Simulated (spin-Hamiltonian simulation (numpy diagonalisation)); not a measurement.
# A muon bound to an electron: polarisation and precession

Computed from the exact levels of a muon and an electron spin that couple to one another. The muon's hyperfine coupling is 729 MHz along its axis and 429 MHz across it; the field makes 90° with the axis. In the right-hand plot larger points have a larger amplitude, and those under 0.02 are left out.

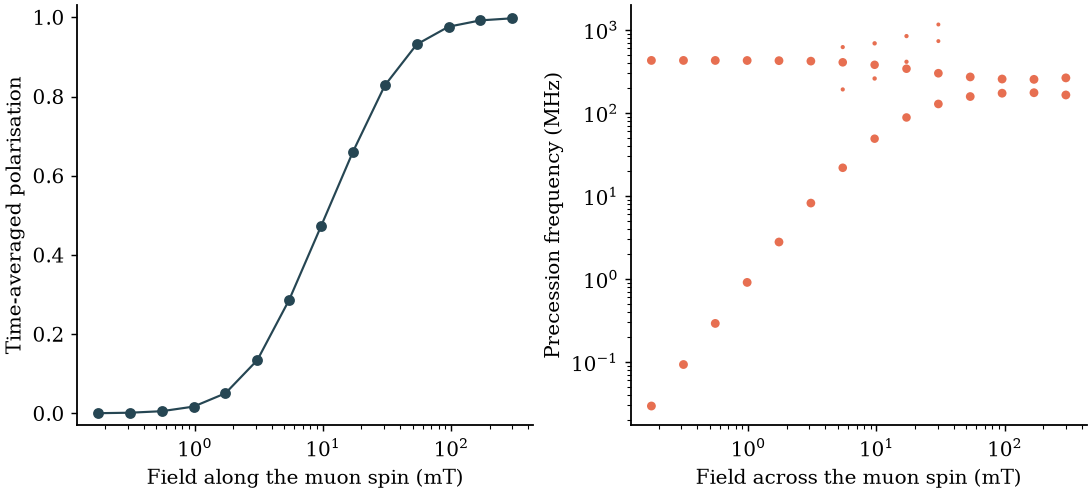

At the lowest field the muon keeps 0 % of its polarisation on average; at 300 mT along its spin it keeps 100 %. The field decouples it from the electron. At 300 mT across the spin two frequencies remain, 164.60 and 264.40 MHz. Their sum, 429.0 MHz, is the coupling for this field direction, √(A∥² cos²θ + A⊥² sin²θ).
